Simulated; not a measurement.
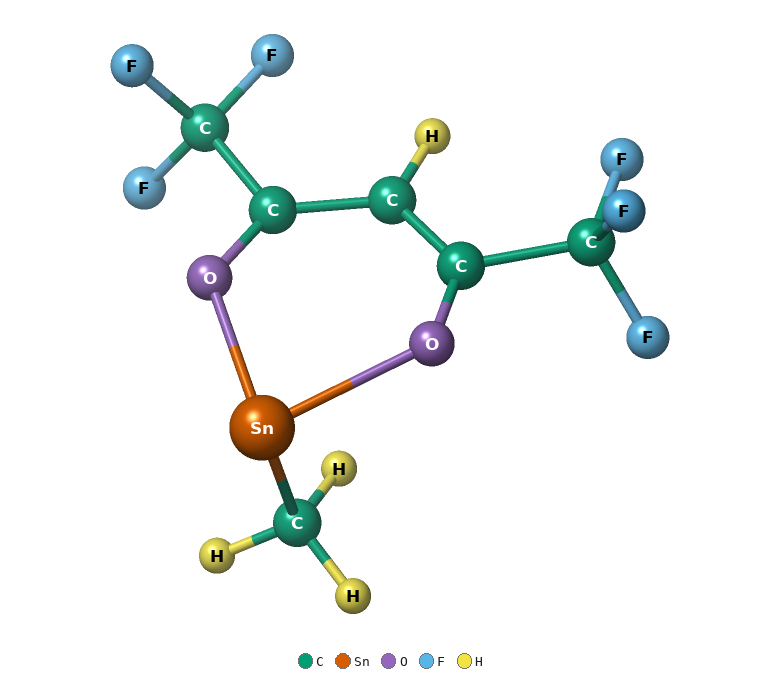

The picture shows the input geometry.

The calculation was set up as follows.

```yaml
crystal:
  periodic: [false, false, false]
  atoms:
    - {symbol: C, position_ang: [-1.293287, -0.673891, 2.498798]}
    - {symbol: Sn, position_ang: [0.784223, -0.010594, 2.548605]}
    - {symbol: O, position_ang: [0.310621, 1.520807, 1.025070]}
    - {symbol: C, position_ang: [0.110649, 1.347309, -0.197943]}
    - {symbol: C, position_ang: [-0.413386, 2.612031, -0.902674]}
    - {symbol: F, position_ang: [-1.564946, 2.989106, -0.350716]}
    - {symbol: F, position_ang: [0.462388, 3.604042, -0.763025]}
    - {symbol: F, position_ang: [-0.622957, 2.426513, -2.205300]}
    - {symbol: C, position_ang: [0.311377, 0.200391, -0.960752]}
    - {symbol: C, position_ang: [0.855031, -0.969229, -0.437406]}
    - {symbol: C, position_ang: [1.115699, -2.146832, -1.394503]}
    - {symbol: F, position_ang: [2.410913, -2.452086, -1.394449]}
    - {symbol: F, position_ang: [0.754267, -1.880789, -2.648991]}
    - {symbol: F, position_ang: [0.433495, -3.215507, -0.988029]}
    - {symbol: O, position_ang: [1.191825, -1.218542, 0.741730]}
    - {symbol: H, position_ang: [-1.682294, -0.693863, 1.478623]}
    - {symbol: H, position_ang: [-1.914058, -0.001015, 3.096624]}
    - {symbol: H, position_ang: [-1.374474, -1.678058, 2.923738]}
    - {symbol: H, position_ang: [0.083113, 0.235807, -2.013001]}
basis:
  gaussian: {orbitals: def2-SVP}
hamiltonian: {xc: {name: revPBE}}
md: {timestep: 2 fs, n_steps: 30, ensemble: nvt_nose_hoover, temperature: 300, initial_velocities: maxwell_boltzmann, seed: 975}
```

Command:

```sh
dft run in.yaml --threads 11 --pin off --events-out ev --progress --plain --max-ram 110592MiB --backend cuda --devices 0, --max-vram 75GiB
```

Result (its end):

```
mean field -32487.18356883 eV, -1193.8819755505 hartree, gradient 2.8e-5 eV, S^2 0.000000; 1 other end points of the search recorded, 0 dependent functions left out
the calculation of the forces begins
reference -32487.18361514 eV, -1193.8819772523 hartree; 66, 66 occupied and 176, 176 virtual orbitals, 2645 factors
md step    30: t =    60.00 fs  T =   224.7 K  F+E_penalty+E_count = -32487.18356883 eV  E_kin = 0.493820 eV  conserved = -32486.73403598 eV  (39 SCF iters)
Total energy: -32487.18361514 eV, -1193.8819772523 hartree
Atom 0 at    -1.308166    -0.621644     2.702136 Å, force    -0.678316     0.013338    -0.021525 eV/Å
Atom 1 at     0.783736     0.022186     2.678703 Å, force     0.343236     0.299943    -0.668480 eV/Å
Atom 2 at     0.302791     1.690113     1.002391 Å, force     0.512991    -1.359964     1.029194 eV/Å
Atom 3 at     0.161923     1.354404    -0.208257 Å, force    -1.059199     0.865288    -1.584582 eV/Å
Atom 4 at    -0.429222     2.637079    -0.954502 Å, force     0.835023     0.082440    -1.246923 eV/Å
Atom 5 at    -1.612366     2.983946    -0.456487 Å, force    -0.759704    -0.153747     0.467195 eV/Å
Atom 6 at     0.412718     3.673094    -0.760321 Å, force     0.387288     0.216076     0.314417 eV/Å
Atom 7 at    -0.576174     2.558773    -2.323184 Å, force     0.029642    -0.669388     0.460713 eV/Å
Atom 8 at     0.349583     0.166261    -0.978558 Å, force     0.661299    -1.152282     0.157033 eV/Å
Atom 9 at     0.849519    -1.096784    -0.445903 Å, force    -0.437484     1.368921    -0.498144 eV/Å
Atom 10 at     1.133916    -2.251602    -1.536263 Å, force     0.345071    -0.631886    -0.205052 eV/Å
Atom 11 at     2.483014    -2.520099    -1.645266 Å, force    -0.865415     0.557744     0.223516 eV/Å
Atom 12 at     0.677683    -1.931561    -2.799227 Å, force     0.330769     0.125676     0.965267 eV/Å
Atom 13 at     0.539321    -3.432979    -1.208663 Å, force     0.043714     0.628249     0.247655 eV/Å
Atom 14 at     1.087362    -1.332851     0.782888 Å, force     0.142097    -0.469893    -0.567592 eV/Å
Atom 15 at    -1.688965    -0.859998     1.681468 Å, force     0.071709     0.063440     0.191624 eV/Å
Atom 16 at    -1.969551     0.162885     3.151018 Å, force     0.180688    -0.172420    -0.103059 eV/Å
Atom 17 at    -1.397389    -1.535515     3.329067 Å, force    -0.012369    -0.001439    -0.004047 eV/Å
Atom 18 at     0.194376     0.172258    -2.088404 Å, force    -0.071039     0.389905     0.842791 eV/Å
Dipole moment:    -0.051988    -0.154744     0.611692 e Å
```

The run converged.

The run behind this (19 atoms in its input) took 26 s (wall time) on one NVIDIA H100 GPU, with 11 threads of AMD EPYC 7R13. The host was shared with other jobs. The program was a development build.
